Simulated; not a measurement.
## Geometry relaxation of GeSiH₇OF

GeSiH₇OF, computed with RKS PBE/def2-SVP.

The input holds or restrains some coordinates. It belongs to a series of runs on one base structure; here: pulled along the bonds that form and break, towards end A. Figures and captions count atoms from 1; the log counts them from 0 in places.

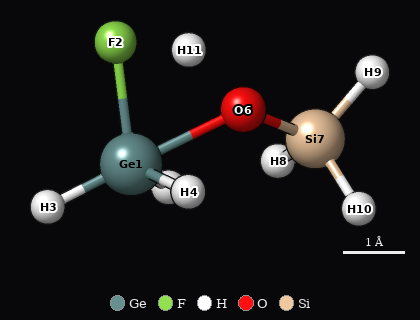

*The structure as given in the input (ball-and-stick view, seen at a tilt; atoms are numbered from 1 in the order of the input). Sticks mark near contacts.*

Bond lengths as drawn: F–Ge 2.03 Å, Ge–H 1.55 Å, Ge–O 2.07 Å, H–Si 1.46 Å and O–Si 1.68 Å.

Input file
```yaml
crystal:
  periodic: [false, false, false]
  atoms:
    - { symbol: Ge, position_ang: [0.0, 0.0, 0.0] }
    - { symbol: F, position_ang: [0.0, 0.0, 2.03] }
    - { symbol: H, position_ang: [1.4616, 0.0, -0.5162] }
    - { symbol: H, position_ang: [-0.73, 1.2648, -0.5162] }
    - { symbol: H, position_ang: [-0.73, -1.2648, -0.5162] }
    - { symbol: O, position_ang: [-1.9644, 0.0, 0.6527] }
    - { symbol: Si, position_ang: [-3.2043, -0.9102, -0.023] }
    - { symbol: H, position_ang: [-2.7034, -2.2382, -0.3652] }
    - { symbol: H, position_ang: [-4.2964, -1.0354, 0.9379] }
    - { symbol: H, position_ang: [-3.6923, -0.249, -1.2298] }
    - { symbol: H, position_ang: [-1.1899, 0.0, 1.7453] }
basis:
  gaussian: { orbitals: def2-SVP }
hamiltonian:
  xc: pbe
relax:
  f_tol: 0.15
  max_steps: 25
  restrain:
    - { distance: [0, 5], at: 2.97, k: 30.0 }
    - { distance: [10, 1], at: 2.12, k: 30.0 }
    - { distance: [0, 1], at: 1.68, k: 30.0 }
    - { distance: [10, 5], at: 1.01, k: 30.0 }
```

Run on 2 threads of Arm Neoverse V1, 24 GiB of memory available, shared host.

Command:
```bash
dft run input.yaml --threads 2 --pin off --max-ram 3072MiB --backend cpu --events-out ev --progress --plain --runs-dir out
```

What the program printed
```
The last accepted step is kept in [file] (removed where the run ends without a failure and the disk answers)
Engine: dft, aarch64-unknown-linux-gnu
Functional definition: PBE
  parameter kappa = 0.804
  parameter beta = 0.06672455060314922
  exchange = pbe_x(kappa = kappa, mu = beta*pi^2/3)
  correlation = pbe_c(beta = beta)
1244 factors; their error is unknown
mean field evaluation 1: about -69235.0313 eV, gradient 6.1e1 eV
mean field evaluation 2: about -69152.0258 eV, gradient 1.7e2 eV
mean field evaluation 4: about -69241.0417 eV, gradient 1.8e1 eV
mean field evaluation 8: about -69241.6425 eV, gradient 8.9e-2 eV
mean field evaluation 16: about -69241.5642 eV, gradient 4.5e-5 eV
mean field -69241.56420285 eV, -2544.5805508368 hartree, gradient 4.5e-5 eV, S^2 0.000000; 0 other end points of the search recorded, 0 dependent functions left out
the calculation of the forces begins
reference -69241.56424142 eV, -2544.5805522544 hartree; 35, 35 occupied and 78, 78 virtual orbitals, 1244 factors
relax step   1: F+E_penalty+E_count = -69241.56420285 eV  Δ(F+E_penalty+E_count) = +0.000e0 eV  max|allowed force component| = 3.356e0 eV/Å  E_restraint = 27.66989166 eV  max|allowed force component, restraints' pulls added| = 3.278e1 eV/Å  Δτ_max = 0.0000 Å  (26 SCF iters, accepted)
  distance Ge 0 - O 5 = 2.0700 Å
  distance H 10 - F 1 = 1.2235 Å
  distance Ge 0 - F 1 = 2.0300 Å
  distance H 10 - O 5 = 1.3393 Å
these checks for a lower state are left out or cut short: starts, cluster_reference, orbital_swaps, neighbouring_geometries, increment
1244 factors; their error is unknown
mean field -69242.18798211 eV, -2544.6034743018 hartree, gradient 1.7e-5 eV, S^2 0.000000; 0 other end points of the search recorded, 0 dependent functions left out
[... from here on the field's lines of each further geometry are left out, up to the last ...]
relax step   2: F+E_penalty+E_count = -69242.18798211 eV  Δ(F+E_penalty+E_count) = -6.238e-1 eV  max|allowed force component| = 3.211e0 eV/Å  E_restraint = 12.43837597 eV  max|allowed force component, restraints' pulls added| = 2.351e1 eV/Å  Δτ_max = 0.1948 Å  (33 SCF iters, accepted)
relax step   3: F+E_penalty+E_count = -69242.63565218 eV  Δ(F+E_penalty+E_count) = -4.477e-1 eV  max|allowed force component| = 4.715e0 eV/Å  E_restraint = 3.70832081 eV  max|allowed force component, restraints' pulls added| = 1.009e1 eV/Å  Δτ_max = 0.1948 Å  (34 SCF iters, accepted)
relax step   4: F+E_penalty+E_count = -69243.08111596 eV  Δ(F+E_penalty+E_count) = -4.455e-1 eV  max|allowed force component| = 3.052e0 eV/Å  E_restraint = 0.28836527 eV  max|allowed force component, restraints' pulls added| = 3.633e0 eV/Å  Δτ_max = 0.1949 Å  (29 SCF iters, accepted)
relax step   5: F+E_penalty+E_count = -69243.51338734 eV  Δ(F+E_penalty+E_count) = -4.323e-1 eV  max|allowed force component| = 1.476e0 eV/Å  E_restraint = 0.04678804 eV  max|allowed force component, restraints' pulls added| = 6.779e-1 eV/Å  Δτ_max = 0.1980 Å  (27 SCF iters, accepted)
relax step   6: F+E_penalty+E_count = -69243.66879612 eV  Δ(F+E_penalty+E_count) = -1.554e-1 eV  max|allowed force component| = 1.369e0 eV/Å  E_restraint = 0.04634904 eV  max|allowed force component, restraints' pulls added| = 6.031e-1 eV/Å  Δτ_max = 0.1945 Å  (28 SCF iters, accepted)
relax step   7: F+E_penalty+E_count = -69243.70835890 eV  Δ(F+E_penalty+E_count) = -3.956e-2 eV  max|allowed force component| = 1.280e0 eV/Å  E_restraint = 0.04558260 eV  max|allowed force component, restraints' pulls added| = 7.546e-1 eV/Å  Δτ_max = 0.1634 Å  (28 SCF iters, accepted)
relax step   8: F+E_penalty+E_count = -69243.73747106 eV  Δ(F+E_penalty+E_count) = -2.911e-2 eV  max|allowed force component| = 1.290e0 eV/Å  E_restraint = 0.04696553 eV  max|allowed force component, restraints' pulls added| = 4.555e-1 eV/Å  Δτ_max = 0.0744 Å  (28 SCF iters, accepted)
relax step   9: F+E_penalty+E_count = -69243.76977716 eV  Δ(F+E_penalty+E_count) = -3.231e-2 eV  max|allowed force component| = 1.429e0 eV/Å  E_restraint = 0.04159672 eV  max|allowed force component, restraints' pulls added| = 4.366e-2 eV/Å  Δτ_max = 0.2000 Å  (28 SCF iters, accepted)
relax step  10: F+E_penalty+E_count = -69243.78244944 eV  Δ(F+E_penalty+E_count) = -1.267e-2 eV  max|allowed force component| = 1.344e0 eV/Å  E_restraint = 0.05440632 eV  max|allowed force component, restraints' pulls added| = 5.168e-1 eV/Å  Δτ_max = 0.1951 Å  (29 SCF iters, rejected (line search))
the calculation of the forces begins
reference -69243.77826984 eV, -2544.6619162979 hartree; 35, 35 occupied and 78, 78 virtual orbitals, 1244 factors
relax step  11: F+E_penalty+E_count = -69243.77822816 eV  Δ(F+E_penalty+E_count) = -8.451e-3 eV  max|allowed force component| = 1.394e0 eV/Å  E_restraint = 0.04240506 eV  max|allowed force component, restraints' pulls added| = 8.106e-2 eV/Å  Δτ_max = 0.0951 Å  (28 SCF iters, accepted)
  distance Ge 0 - O 5 = 2.9727 Å
  distance H 10 - F 1 = 2.1151 Å
  distance Ge 0 - F 1 = 1.7292 Å
  distance H 10 - O 5 = 0.9908 Å
1244 factors; their error is unknown
mean field evaluation 96: about -69243.8563 eV, gradient 1.0e0 eV
```

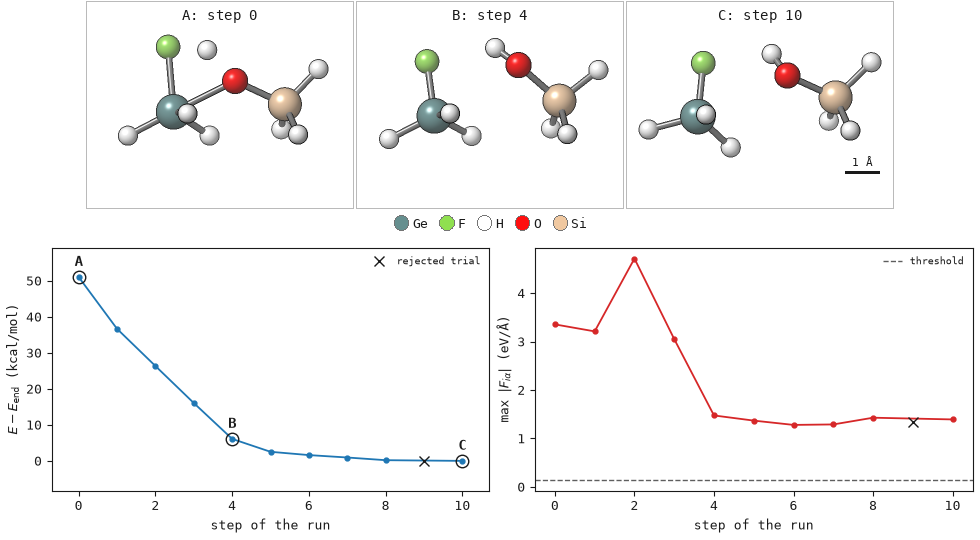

*Frames of the restrained relaxation (ball-and-stick view, seen at a tilt) above the curves, on which the letters mark them (the first geometry is step 0 here and step 1 in the log).*

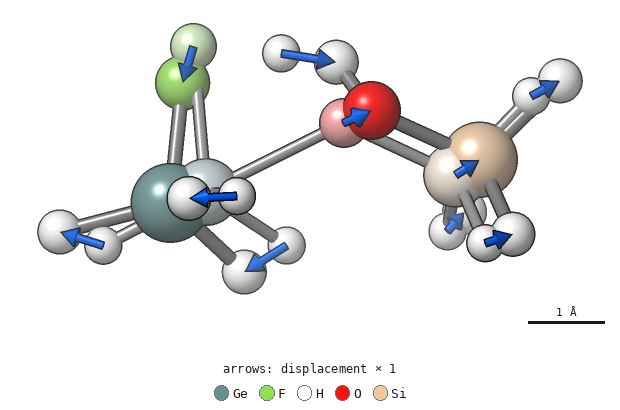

*Start (faint) and end (solid) with the displacements as blue arrows, at true length (ball-and-stick view, seen at a tilt). The two geometries are laid on each other by the best rigid fit.*

H11 moves most after the best rigid fit: 0.75 Å. Largest moves by element: H 0.75 Å, F 0.51 Å, Ge 0.49 Å, O 0.44 Å, Si 0.38 Å. Distances before and after: Ge1–O6 2.070 → 2.973 Å, O6–H11 1.339 → 0.991 Å, Ge1–F2 2.030 → 1.729 Å, Si7–H8 1.460 → 1.508 Å. New bonds form: O6–H11 (1.34 → 0.99 Å). Bonds break: Ge1–O6 (2.07 → 2.97 Å). Among the angles that change: F2–Ge1–H3 109.5° → 103.9°, H4–Ge1–H5 109.5° → 114.3°, O6–Si7–H10 109.5° → 105.2°. Over 10 geometry steps the energy falls by 51.1 kcal/mol. The largest force component goes from 3.4 to 1.4 eV/Å. The line search rejected the trial step at point 9 (counted from 0) and went back. (Atoms are counted from 1 in the order of the input.)

```
mean field -69243.77822816 eV, -2544.6619147661 hartree, gradient 1.3e-5 eV, S^2 0.000000; 1 other end points of the search recorded, 0 dependent functions left out
the calculation of the forces begins
reference -69243.77826984 eV, -2544.6619162979 hartree; 35, 35 occupied and 78, 78 virtual orbitals, 1244 factors
Total energy: -69243.77826984 eV, -2544.6619162979 hartree
Atom 0 at     0.470624     0.103644    -0.107162 Å, force     0.272604     0.183571    -1.393562 eV/Å
Atom 1 at     0.219707    -0.121658     1.588882 Å, force    -0.306160    -0.205119     1.382746 eV/Å
Atom 2 at     2.017580     0.083412    -0.261606 Å, force    -0.005024     0.000779    -0.001598 eV/Å
Atom 3 at    -0.117931     1.473285    -0.511797 Å, force     0.015483    -0.012592    -0.001509 eV/Å
Atom 4 at    -0.163200    -1.105627    -0.840418 Å, force     0.017511     0.032274     0.002638 eV/Å
Atom 5 at    -2.382508     0.120330     0.727256 Å, force     0.148681    -0.230996     0.503631 eV/Å
Atom 6 at    -3.534900    -0.977301     0.158787 Å, force     0.022693     0.081057     0.036518 eV/Å
Atom 7 at    -2.936867    -2.336684    -0.105788 Å, force    -0.016804    -0.006055    -0.002841 eV/Å
Atom 8 at    -4.682686    -1.146332     1.124525 Å, force     0.035883    -0.000386    -0.020016 eV/Å
Atom 9 at    -4.044010    -0.385378    -1.122711 Å, force     0.001832    -0.029668     0.023658 eV/Å
Atom 10 at    -1.894909    -0.140492     1.549332 Å, force    -0.186701     0.187136    -0.529666 eV/Å
Dipole moment:     0.025689    -0.102040    -0.150965 e Å
```

Trajectory as extended XYZ (Å, eV, eV/Å), 11 frames, from step=1 to step=11
```
11
Properties=species:S:1:pos:R:3:forces:R:3 step=1 energy=-69241.56420
Ge    0.0000    0.0000    0.0000   -0.8421   0.1212  -1.3411
F     0.0000    0.0000    2.0300   -0.6490   0.0440  -1.2748
H     1.4616    0.0000   -0.5162    0.6884  -0.0443   0.8258
H    -0.7300    1.2648   -0.5162    0.9584   0.5303  -0.2678
H    -0.7300   -1.2648   -0.5162    1.1511  -0.6631  -0.4685
O    -1.9644    0.0000    0.6527   -0.3176   0.3174   3.3559
Si   -3.2043   -0.9102   -0.0230    0.6001   0.4893   0.8577
H    -2.7034   -2.2382   -0.3652    0.2193  -0.8833  -0.2905
H    -4.2964   -1.0354    0.9379   -0.6680  -0.1051   0.5061
H    -3.6923   -0.2490   -1.2298   -0.2319   0.3922  -0.6917
H    -1.1899    0.0000    1.7453   -0.9087  -0.1986  -1.2111
11
Properties=species:S:1:pos:R:3:forces:R:3 step=2 energy=-69242.18798
Ge    0.1308    0.0023    0.0109   -3.0827   0.1718  -0.0857
F     0.1283    0.0008    1.9537   -0.2787   0.0046  -1.7914
H     1.4947   -0.0006   -0.5119    2.0513  -0.0438   0.0323
H    -0.7078    1.2622   -0.5151    1.1011  -0.2646   0.2571
H    -0.7049   -1.2630   -0.5176    1.2085   0.1943   0.1683
O    -2.1102    0.0190    0.7806    1.9567   0.6952   3.2113
Si   -3.2211   -0.9180   -0.0185    0.1591   0.1728   0.9887
H    -2.6999   -2.2472   -0.3677    0.2266  -0.6631  -0.2401
H    -4.3091   -1.0396    0.9434   -0.9434  -0.3198   0.3353
H    -3.6944   -0.2443   -1.2362   -0.0432   0.3605  -0.5067
H    -1.3554   -0.0043    1.6777   -2.3554  -0.3078  -2.3690
11
Properties=species:S:1:pos:R:3:forces:R:3 step=3 energy=-69242.63565
Ge    0.2359    0.0020    0.0264   -4.7151   0.2247   0.0725
F     0.2672    0.0019    1.8699   -0.0781  -0.0281  -1.2339
H     1.5354   -0.0012   -0.5189    3.1035  -0.0525  -0.6857
H    -0.6918    1.2509   -0.5057    1.2762  -0.6198   0.5003
H    -0.6885   -1.2525   -0.5085    1.3310   0.5463   0.4411
O    -2.2236    0.0350    0.8776    1.3450   0.9588   1.4579
Si   -3.2265   -0.9208   -0.0082   -0.2826  -0.0919   0.6894
H    -2.6963   -2.2536   -0.3704    0.2338  -0.4417  -0.1435
H    -4.3242   -1.0461    0.9453   -1.0505  -0.4523   0.1775
H    -3.6920   -0.2401   -1.2404    0.1021   0.2862  -0.2794
H    -1.5447   -0.0082    1.6322   -1.2652  -0.3297  -0.9961
11
Properties=species:S:1:pos:R:3:forces:R:3 step=4 energy=-69243.08112
Ge    0.2941    0.0065   -0.0046   -3.0524   0.1387  -1.6119
F     0.3790    0.0015    1.7305   -0.0485  -0.0301   1.0068
H     1.6483   -0.0040   -0.5476    1.7206  -0.0375  -0.4381
H    -0.6263    1.2290   -0.4783    0.8860  -0.3011   0.3032
H    -0.6195   -1.2317   -0.4816    0.9299   0.3153   0.2960
O    -2.3859    0.0715    0.9791    0.5513   1.0246  -0.0947
Si   -3.2645   -0.9287    0.0127   -0.4660  -0.2011   0.3888
H    -2.6867   -2.2572   -0.3698    0.1603  -0.1148   0.0265
H    -4.3935   -1.0828    0.9392   -0.9914  -0.5636  -0.0838
H    -3.6815   -0.2312   -1.2447    0.1261   0.1430  -0.0500
H    -1.7125   -0.0056    1.6646    0.1842  -0.3735   0.2571
11
Properties=species:S:1:pos:R:3:forces:R:3 step=5 energy=-69243.51339
Ge    0.2906    0.0203   -0.0814   -0.4672  -0.0208  -1.4450
F     0.3727   -0.0024    1.6439   -0.0685  -0.0099   1.4758
H     1.7444   -0.0026   -0.5655    0.2995   0.0220  -0.0735
H    -0.5047    1.2797   -0.4800    0.1849   0.1111  -0.0835
H    -0.4829   -1.2633   -0.4845    0.1981  -0.0214  -0.0827
O    -2.4467    0.1109    1.0415    0.2847   0.1565  -0.2134
Si   -3.3456   -0.9330    0.0665    0.2369   0.2643   0.6584
H    -2.6960   -2.2373   -0.3383    0.0268   0.0398   0.1849
H    -4.5621   -1.1781    0.8980   -0.3450  -0.2632  -0.2145
H    -3.6708   -0.2258   -1.2237    0.0080   0.0851   0.1594
H    -1.7480   -0.0012    1.7227   -0.3582  -0.3634  -0.3660
11
Properties=species:S:1:pos:R:3:forces:R:3 step=6 energy=-69243.66880
Ge    0.3504    0.0701   -0.0992    0.1475  -0.0048  -1.3692
F     0.3622    0.0458    1.6339   -0.1436  -0.0516   1.2869
H     1.8453    0.0483   -0.5332   -0.0312   0.0283   0.0785
H    -0.3617    1.3635   -0.5372    0.0187   0.0437  -0.0608
H    -0.3479   -1.2365   -0.5426    0.0175  -0.0073  -0.0769
O    -2.4183    0.0535    0.9877    0.6512   0.1740   0.5644
Si   -3.4426   -0.9473    0.1174    0.1344  -0.0929   0.1671
H    -2.8289   -2.2933   -0.2078   -0.0386   0.0784   0.0404
H    -4.7371   -1.1813    0.8532    0.0168  -0.0077  -0.0212
H    -3.7259   -0.2148   -1.1673   -0.0019  -0.0400   0.0827
H    -1.7445   -0.1408    1.6945   -0.7709  -0.1201  -0.6918
11
Properties=species:S:1:pos:R:3:forces:R:3 step=7 energy=-69243.70836
Ge    0.3887    0.0879   -0.1430    0.0270   0.0086  -1.1417
F     0.2473    0.0497    1.5848    0.0651  -0.0703   1.2804
H     1.9154    0.0802   -0.4600   -0.0761   0.0174   0.0892
H    -0.2953    1.3862   -0.6218    0.0410  -0.0018  -0.0749
H    -0.2761   -1.2170   -0.6473    0.0451   0.0292  -0.0953
O    -2.3670    0.0307    0.9732    0.4161  -0.0298   0.7947
Si   -3.4553   -0.9452    0.1491    0.0680  -0.1163   0.0263
H    -2.8754   -2.3051   -0.1672   -0.0434   0.0211   0.0295
H    -4.7558   -1.1496    0.8863    0.0483   0.0240   0.0220
H    -3.7289   -0.2210   -1.1407   -0.0041  -0.0204   0.0783
H    -1.8468   -0.2296    1.7858   -0.5870   0.1382  -1.0085
11
Properties=species:S:1:pos:R:3:forces:R:3 step=8 energy=-69243.73747
Ge    0.3962    0.0954   -0.1278    0.1982   0.0181  -1.2744
F     0.2684    0.0150    1.5986   -0.1211  -0.0801   1.2902
H     1.9281    0.0986   -0.4110   -0.0489   0.0114   0.0419
H    -0.2657    1.4015   -0.6150   -0.0019   0.0040  -0.0046
H    -0.2437   -1.2017   -0.6821    0.0084   0.0328  -0.0453
O    -2.3733    0.0449    0.9254    0.4452  -0.0267   0.6869
Si   -3.4786   -0.9557    0.1553    0.0173  -0.0591  -0.0509
H    -2.9089   -2.3198   -0.1522   -0.0155   0.0037   0.0359
H    -4.7599   -1.1434    0.9278    0.0458   0.0157   0.0409
H    -3.7834   -0.2475   -1.1340   -0.0289  -0.0347   0.0332
H    -1.8283   -0.2200    1.7144   -0.4984   0.1150  -0.7538
11
Properties=species:S:1:pos:R:3:forces:R:3 step=9 energy=-69243.76978
Ge    0.4426    0.0915   -0.1132    0.2265   0.1567  -1.4292
F     0.2321   -0.0981    1.5920   -0.2573  -0.1653   1.4047
H     1.9847    0.0885   -0.3062    0.0052   0.0014   0.0068
H    -0.1774    1.4373   -0.5508    0.0235  -0.0086   0.0195
H    -0.1901   -1.1452   -0.7995    0.0109   0.0206  -0.0031
O    -2.3862    0.1208    0.8004    0.2050  -0.1611   0.4731
Si   -3.5078   -0.9619    0.1573    0.0030  -0.0067   0.0327
H    -2.9047   -2.3160   -0.1257    0.0055   0.0062   0.0134
H    -4.6967   -1.1647    1.0626    0.0216   0.0146   0.0045
H    -3.9608   -0.3397   -1.1293   -0.0109  -0.0023   0.0096
H    -1.8848   -0.1453    1.6115   -0.2330   0.1445  -0.5321
11
Properties=species:S:1:pos:R:3:forces:R:3 step=10 energy=-69243.78245 accepted=F
Ge    0.4946    0.1014   -0.0960    0.2200   0.1648  -1.3437
F     0.2074   -0.1911    1.5888   -0.3397  -0.1873   1.2132
H     2.0437    0.0814   -0.2244   -0.0035  -0.0109   0.0092
H    -0.0772    1.4908   -0.4706    0.0279  -0.0633   0.0395
H    -0.1382   -1.0810   -0.8850    0.0644   0.1092   0.0538
O    -2.3922    0.1589    0.6582   -0.0169  -0.3888   0.5141
Si   -3.5513   -0.9804    0.1625    0.0306   0.1887  -0.0002
H    -2.9297   -2.3302   -0.0985   -0.0208  -0.0003   0.0059
H    -4.6549   -1.1602    1.1874    0.1252   0.0387  -0.1012
H    -4.1304   -0.4356   -1.1182    0.0457  -0.0530   0.1381
H    -1.9208   -0.0868    1.4951   -0.1327   0.2022  -0.5288
11
Properties=species:S:1:pos:R:3:forces:R:3 step=11 energy=-69243.77823
Ge    0.4706    0.1036   -0.1072    0.2726   0.1836  -1.3936
F     0.2197   -0.1217    1.5889   -0.3062  -0.2051   1.3827
H     2.0176    0.0834   -0.2616   -0.0050   0.0008  -0.0016
H    -0.1179    1.4733   -0.5118    0.0155  -0.0126  -0.0015
H    -0.1632   -1.1056   -0.8404    0.0175   0.0323   0.0026
O    -2.3825    0.1203    0.7273    0.1487  -0.2310   0.5036
Si   -3.5349   -0.9773    0.1588    0.0227   0.0811   0.0365
H    -2.9369   -2.3367   -0.1058   -0.0168  -0.0061  -0.0028
H    -4.6827   -1.1463    1.1245    0.0359  -0.0004  -0.0200
H    -4.0440   -0.3854   -1.1227    0.0018  -0.0297   0.0237
H    -1.8949   -0.1405    1.5493   -0.1867   0.1871  -0.5297
```

Key numbers

```tsv
quantity	value
outcome	converged under the restraints of the input
total energy	−69243.7783 eV
mean-field energy	−69243.7783 eV
largest force (length of the vector) at the end, held atoms and coordinates included	1.432 eV/Å
wall time	26 s (CPU time 51 s)
peak memory	0.15 GiB
```
